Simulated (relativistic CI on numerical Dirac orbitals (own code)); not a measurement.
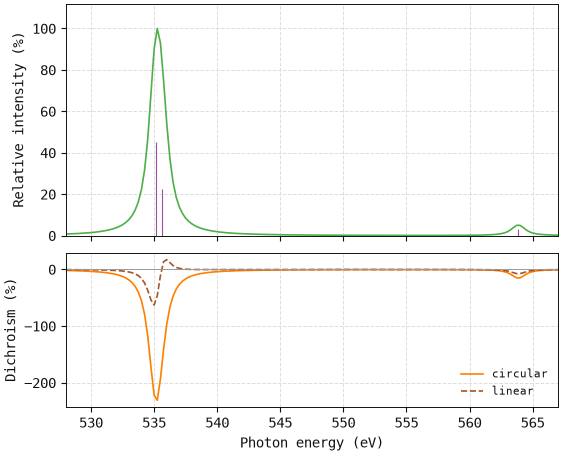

Computed core-level spectrum (absorption) of an ion of charge +2 in no crystal field (free ion). Sticks are the strongest transitions, on a scale of their own. Multiplet model: relativistic Dirac–Coulomb–Breit theory, one configuration a step, Slater integrals scaled by 1, 80 K, Voigt broadening (Lorentzian 1.2 eV, Gaussian 0.4 eV full widths), computed with a radial Dirac CI code. Dichroism is for the ground state at zero temperature, magnetised by an exchange field of 10 meV on Sz (linear: z less the mean of x and y).

Which element and which edge or line is it?

Answer. M₂,₃ X-ray absorption of Pd²⁺, initial configuration [Kr] 4d⁸. The main maxima lie at 535.3 eV (100), heights in % of the largest; the centroid is at 536.6 eV. The lower edge holds 0.96 of the intensity (branching ratio, edges parted at 550 eV), and the core spin-orbit splitting of the orbitals is 28.3 eV. The ground state has S = 1.00. The circular dichroism (Δm = −1 less Δm = +1) is largest at 535.2 eV, −231 % of the isotropic maximum; its integrals over the lower and upper edge are −0.700 and −0.045 of the sum over the three polarisations. The magnetised ground state has ⟨Lz⟩ = −3.00 and ⟨Sz⟩ = −1.00.

Caveat: free-ion energies, so absolute edge positions are off by a few eV from solids.
